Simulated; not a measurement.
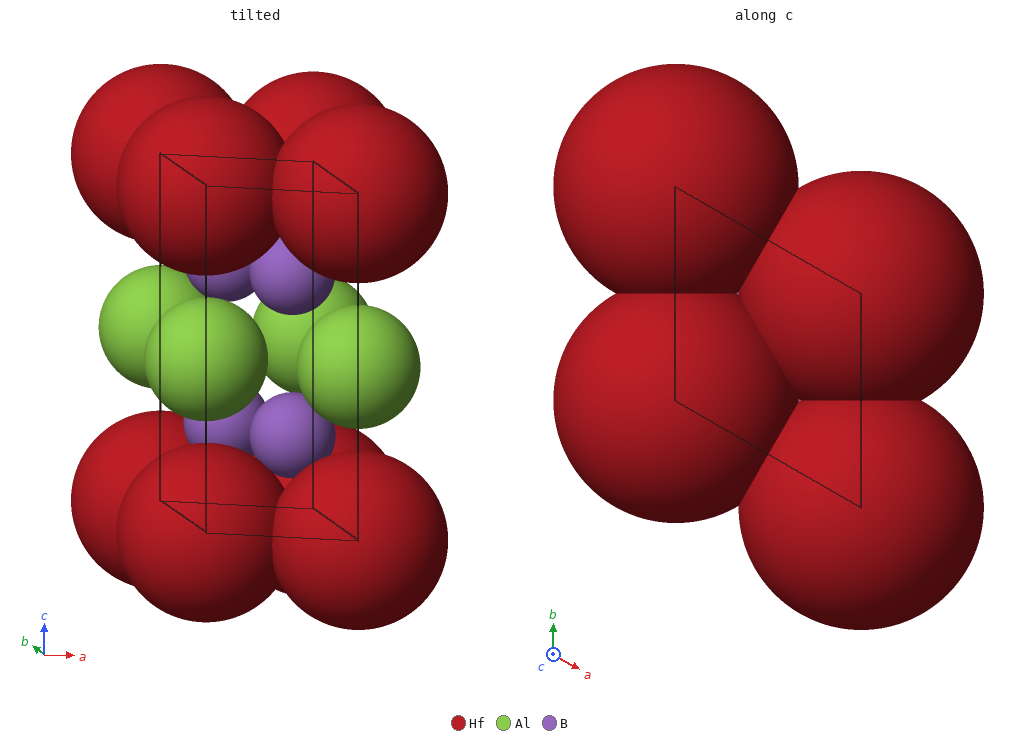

We look at a space-filling model of the crystal slightly off an axis and along the c axis. The edges of the conventional unit cell are marked.

HfAlB₄, space group P6/mmm (No. 191), a = 3.052 Å, b = 3.052 Å, c = 6.923 Å, α = 90.00°, β = 90.00°, γ = 120.00°. Origin of the cell: a structure type filled with these elements by a generator (whether the compound takes this form wasn't checked). Earlier steps of the study may have refined or changed the cell and positions. It was run through an electronic-structure code as a DFT input.

This one geometry was computed with an electronic-structure code (DFT, plane waves, PAW) at four levels of theory: PBE, r2SCAN, PBE with spin-orbit coupling and LDA.

Which level gives the highest pressure at this volume, and what does that say about its equilibrium volume?

Answer. Highest: PBE (0.0 GPa) and PBE with spin-orbit coupling (-0.2 GPa), which points to the largest equilibrium volume. Lowest, with the smallest volume: LDA (-9.5 GPa). Levels within 0.5 GPa of each other can't be told apart.

How does the band gap change with the level of theory?

Answer. All levels give a metal.

Collect the results in a table.

Answer.
| level | cutoff (eV) | k-mesh of the run's cell | gap (eV) | pressure (GPa) |
| --- | --- | --- | --- | --- |
| PBE | 420 | 12×12×6 | metal | 0.0 |
| r2SCAN | 500 | 12×12×6 | metal | -2.3 |
| PBE with spin-orbit coupling | 420 | 12×12×6 | metal | -0.2 |
| LDA | 420 | 12×12×6 | metal | -9.5 |

Gaps are taken on the k-mesh, the band path or extra points of each run.

Wall-clock times with 6 atoms in the input: LDA single point, 13 s; PBE single point, 14 s; r2SCAN single point, 20 s; PBE single point with spin-orbit coupling, 29 s. They ran on 4 threads of Arm Neoverse V2. Launch command: `dft run input.yaml --threads 4 --pin off --max-ram 8192MiB --backend cpu --events-out ev --progress --plain --runs-dir out`. This isn't a like-for-like benchmark. The hosts were shared, and the program was a development build.
